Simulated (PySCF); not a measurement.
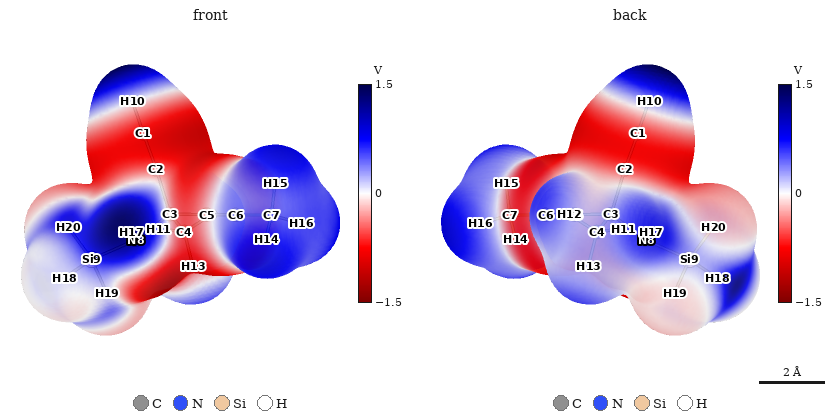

Figure 1: C$_{7}$H$_{11}$NSi. The molecular electrostatic potential painted on the density surface at 0.002 e/bohr³, seen from the front and from behind; red is negative and blue positive.

Geometry: GFN2-xTB.

Method: PySCF 2.14.0, PBE0/pcSseg-1, SCF density, gas phase, non-relativistic.

```xyz
20

C     1.0262    2.6380    0.5995
C     0.6741    1.5017    0.4688
C     0.2859    0.1080    0.2298
C     0.5066   -0.7056    1.5089
C    -1.1378    0.0979   -0.1147
C    -2.2934    0.1008   -0.4326
C    -3.6953    0.0975   -0.7884
N     1.0463   -0.4523   -0.8805
Si    2.6721   -1.0052   -0.8057
H     1.3262    3.6337    0.7420
H     1.5414   -0.6187    1.8302
H    -0.1435   -0.3331    2.2979
H     0.2761   -1.7503    1.3167
H    -3.8463   -0.4745   -1.7036
H    -4.0407    1.1188   -0.9477
H    -4.2817   -0.3543    0.0114
H     0.7426   -0.0467   -1.7538
H     3.0023   -1.2868   -2.2011
H     2.7103   -2.2218    0.0112
H     3.6234   -0.0364   -0.2391
```

**Where is the surface potential most negative and most positive?**

The most negative region (about −1.2 V) lies over N8, the most positive (about +1.4 V) over H10 and H17. N8 is a likely acceptor of a hydrogen bond.

**How polar is the molecule by this calculation?**

Its dipole moment is 1.28 D.

Timing: the PBE0/pcSseg-1 NMR shielding run behind this (20 atoms in its input) took 3.1 min of wall time on one thread of Intel Xeon at 2.5 GHz, with a peak memory of 1 GiB. The host was shared with other jobs, which can slow a run.
